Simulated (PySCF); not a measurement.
## Electronic structure of GeCl (charge −1, triplet) in real space

```xyz
2

Ge    0.0000    0.0000   -0.7675
Cl    0.0000    0.0000    1.6225
```

Theory: PBE0/aug-cc-pVDZ(-PP), non-relativistic Hamiltonian with scalar-relativistic core potentials where named, at a bond length of 2.390 Å in PySCF.

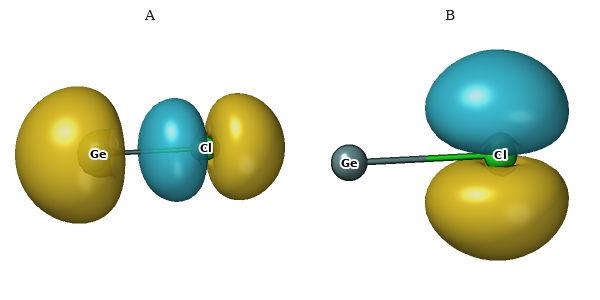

Figure 1. Two frontier β-spin orbitals, each drawn at the value that holds 80 % of its norm (yellow and cyan are the two phases), in no order; of a degenerate pair one member is drawn.

Question: Name the orbitals and rank them from lowest to highest energy.

Answer: Orbital B: π, occupied in this spin, −3.47 eV; mainly on Cl (100 %).
Orbital A: σ, occupied in this spin, −3.22 eV; shared between the atoms (Ge 45 %, Cl 55 %).

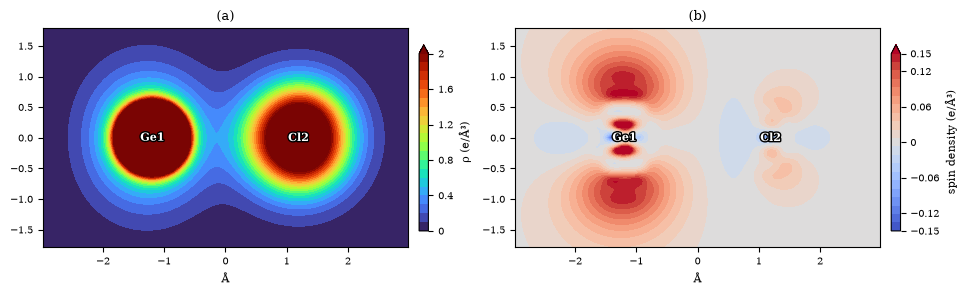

Figure 2. (a) total electron density; (b) spin density (α minus β) on a plane that holds the molecular axis.

Question: What does the map show?

Answer: The plane passes through Ge and Cl nuclei. Ge–Cl (2.39 Å): the density is about 0.45 e/Å³ at the midpoint, with its minimum of 0.4 e/Å³ about 1.0 Å from Ge. The unpaired spin (2 electrons) lies mostly on Ge1 (about 1.9) and Cl2 (about 0.1), in electrons by Hirshfeld's partition.

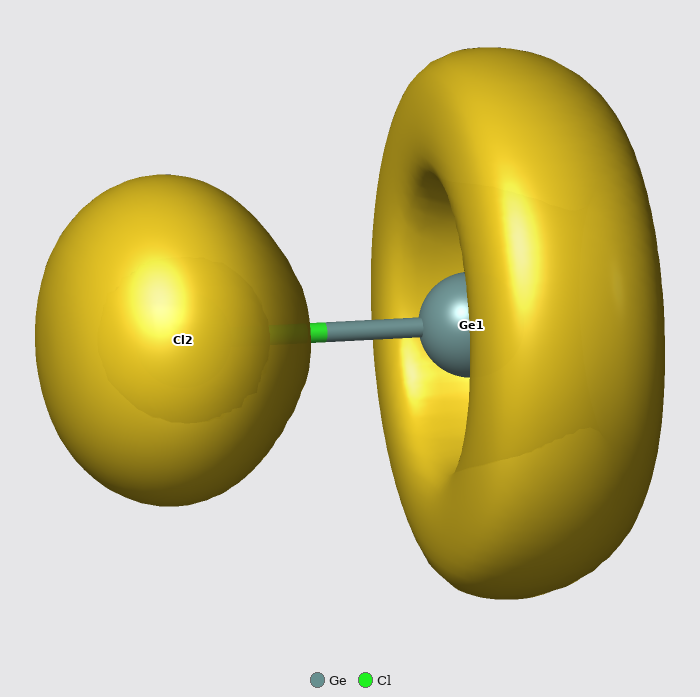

Figure 3. Isosurface of the ELF at 0.75 (yellow), seen from one side. Core shells and regions of very low density are left out.

Question: Identify the bonds, lone pairs and shells in this picture.

Answer: The ELF exceeds this value in one region wrapped around Cl (its valence shell) and one region wrapped around Ge (its valence shell).


Ge–Cl (2.39 Å): the ELF peaks at about 0.85 in the valence shell of Cl, 0.8 Å from its nucleus, and is about 0.50 at the midpoint.
